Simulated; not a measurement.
# Calculations on BNH5Br

Part 1: Relaxation

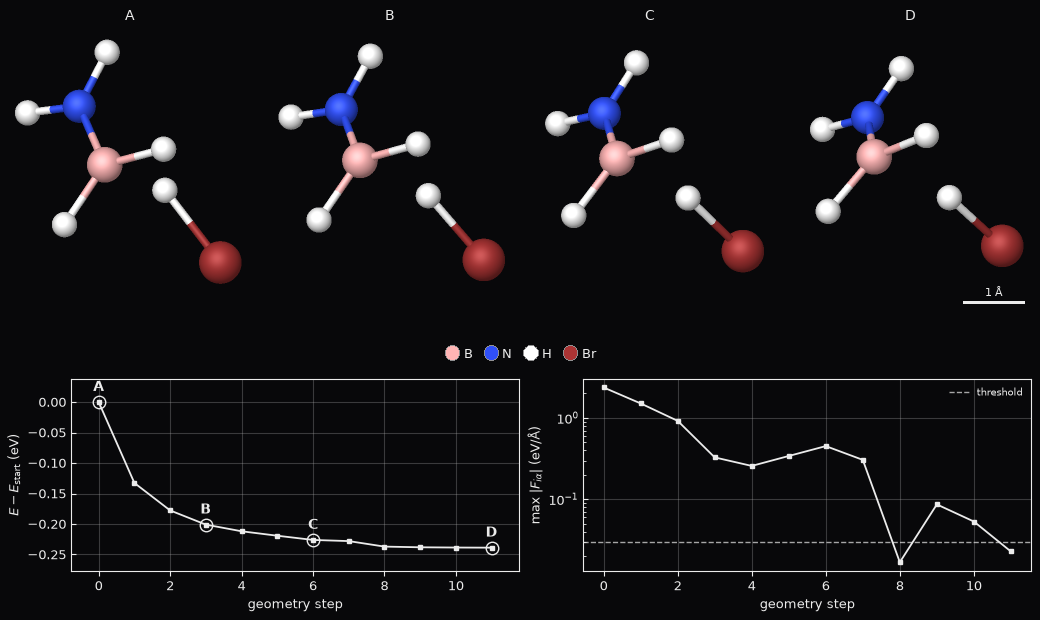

Frames of a relaxation of BNH$_{5}$Br, marked on the history of the run. The picture is a ball-and-stick view, seen from a free direction.

The run was meant to prepare an end point of a later path (reaction) calculation, from a guessed geometry; whether the relaxed structure still is that end point isn't judged here.

Computed with RKS B3LYP-D4/def2-SVP. Settings: no spin polarisation; force threshold 0.03 eV/Å; at most 50 steps.

> Describe the path.

The largest move after the best rigid fit is that of the Br atom, 0.85 Å. Largest moves by element: Br 0.85 Å, H 0.50 Å, B 0.32 Å, N 0.23 Å. Near-neighbour distances that change, for instance: B–N 1.472 → 1.400 Å, Br–H 1.504 → 1.441 Å, B–H 1.201 → 1.206 Å. After 11 geometry steps the energy has fallen by 0.239 eV. The largest force component goes from 2.4 to 0.023 eV/Å. The forces were under the threshold at step 8 (counted from 0), but the run went on from there. From step 0 to 3: the Br atom moves most (0.31 Å), energy −0.201 eV. From step 3 to 6: the Br atom moves most (0.35 Å), energy −0.025 eV. From step 6 to 11: the Br atom moves most (0.19 Å), energy −0.013 eV.

Limits of the set-up: the start holds two separate molecules, 2.3 Å apart at their closest, whose relative position is a soft coordinate.

Part 2: Relaxation

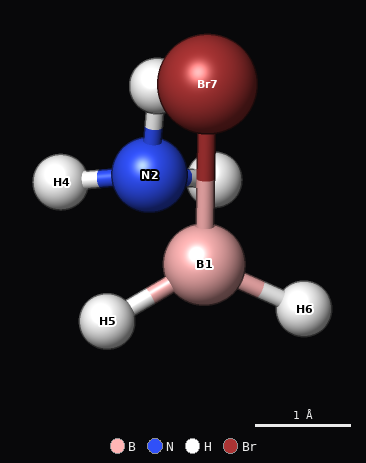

Starting structure of BNH₅Br. Style: ball-and-stick. Shown from a free direction.

The run was meant to prepare an end point of a later path (reaction) calculation, from a guessed geometry; whether the relaxed structure still is that end point isn't judged here.

Method: RKS B3LYP-D4/def2-SVP.

Input file:
```yaml
crystal:
  periodic: [false, false, false]
  atoms:
    - { symbol: B, position_ang: [-0.057159, 0.476006, -0.45885] }
    - { symbol: "N", position_ang: [-0.008085, 0.03586, 2.233761] }
    - { symbol: H, position_ang: [-0.776594, -0.43879, 2.705806] }
    - { symbol: H, position_ang: [0.856991, -0.182751, 2.726507] }
    - { symbol: H, position_ang: [1.058938, 0.107281, -0.683964] }
    - { symbol: H, position_ang: [-1.058558, -0.156946, -0.6258] }
    - { symbol: Br, position_ang: [-0.290074, 2.434455, -0.082752] }
    - { symbol: H, position_ang: [-0.16866, 1.058386, 2.301692] }
basis:
  gaussian: { orbitals: def2-SVP }
hamiltonian:
  xc: b3lyp
  dispersion: d4
relax:
  f_tol: 0.03
  max_steps: 50
```

Command:
```bash
dft run input.yaml --threads 2 --pin off --max-ram 3072MiB --backend cpu --events-out ev --progress --plain --runs-dir out
```

Question: Where does the relaxation end?

Answer: The atom that moves furthest after the best rigid fit is H3 (0.92 Å). Largest moves by element: H 0.92 Å, B 0.66 Å, Br 0.52 Å, N 0.45 Å. Some distances before and after: B1–N2 2.729 → 1.628 Å, N2–Br7 3.346 → 2.889 Å, B1–Br7 2.008 → 2.041 Å, B1–H5 1.197 → 1.212 Å. New bonds form, among them: B1–N2 (2.73 → 1.63 Å). Among the angles between lasting bonds that change: H5–B1–H6 126.3° → 116.1°, H5–B1–Br7 116.4° → 111.5°. The energy falls by 26.9 kcal/mol in 13 accepted moves (15 points after the start). The largest force component goes from 0.86 to 0.0027 eV/Å. The line search rejected the trial steps at points 8, 13 of the run, counted from 0. The forces were under the threshold at step 12 (counted from 0), but the run went on from there. Cost: 27 s on 2 threads of Arm Neoverse V2, on a shared host, peak memory 0.17 GiB.

The structure at the end:

```xyz
8

B    -0.0780    0.4025    0.2016
N    -0.0690    0.1973    1.8170
H    -0.2088   -0.7852    2.0728
H     0.8214    0.5147    2.2124
H     0.8536   -0.2369   -0.2367
H    -1.1787    0.0749   -0.1858
Br    0.2245    2.4093   -0.0175
H    -0.8082    0.7570    2.2527
```

After the run, drawn alike:

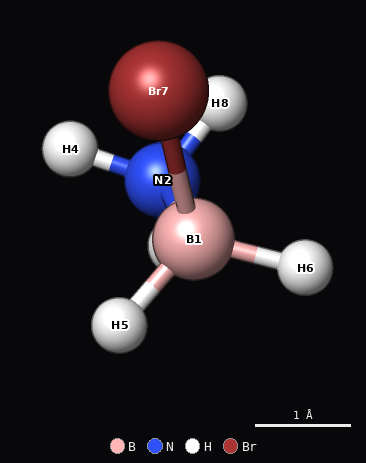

Limits of the set-up: the start holds two separate molecules, 2.7 Å apart at their closest, whose relative position is a soft coordinate.

Part 3: Path

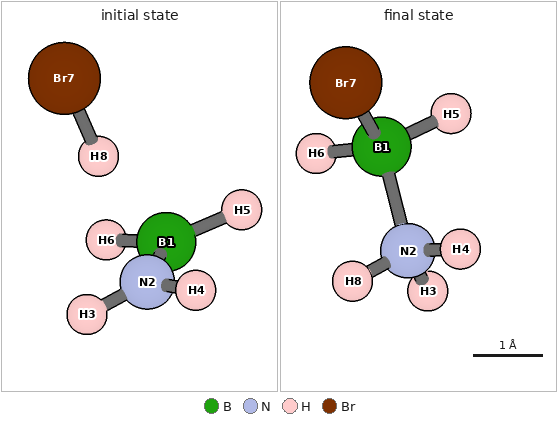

The two relaxed end points of a path for BNH5Br. The picture is a ball-and-stick view, seen from a free direction.

Computed with an electronic-structure code, RKS B3LYP-D4/def2-SVP.

Run with 7 movable images; climbing image; force threshold 0.05 eV/Å; iteration limit 60.

Start:
```xyz
8

B     0.0569   -0.4365    0.2003
N     0.0236   -0.1841    1.5767
H    -0.8199   -0.2686    2.1353
H     0.8602   -0.0475    2.1354
H     1.1166   -0.3957   -0.3737
H    -0.9774   -0.6708   -0.3738
Br   -0.4458    3.3824    1.4226
H    -0.2575    1.9543    1.3935
```

End:
```xyz
8

B    -0.0064    0.4505    0.2033
N    -0.1354    0.1499    1.7985
H    -0.2797   -0.8478    1.9835
H     0.7111    0.4543    2.2889
H     0.9712   -0.1501   -0.1871
H    -1.0630    0.1329   -0.2983
Br    0.2786    2.4704    0.1287
H    -0.9197    0.6734    2.1989
```

> What barrier does the band find between them, and by what path?

The highest point, image 3, lies 14.7 kcal/mol above the start and 27.5 kcal/mol above the end; the end is at −12.7 kcal/mol relative to the start. Breaking: Br7–H8 (1.44 → 1.71 at the top → 2.99 Å). Forming: B1–Br7 (4.04 → 2.77 at the top → 2.04 Å), N2–H8 (2.16 → 1.30 at the top → 1.02 Å). The band converged in 12 iterations, with a climbing image at the top.

Energies of the converged images:

```tsv
image	path (Å)	E (kcal/mol)
0	0.00	0.0
1	0.56	0.3
2	1.12	3.4
3	1.68	14.7
4	2.17	1.1
5	2.67	-10.0
6	3.16	-11.0
7	3.65	-12.1
8	4.15	-12.7
```

The geometry at the top of the path:

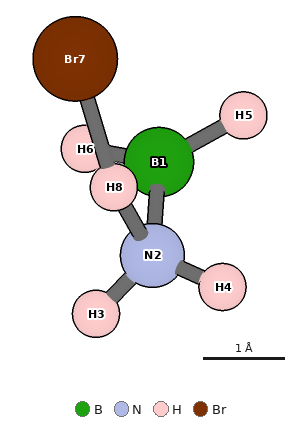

The run took 2.3 min on 2 threads of Arm Neoverse V2, with other jobs on the host, peak memory 0.17 GiB.
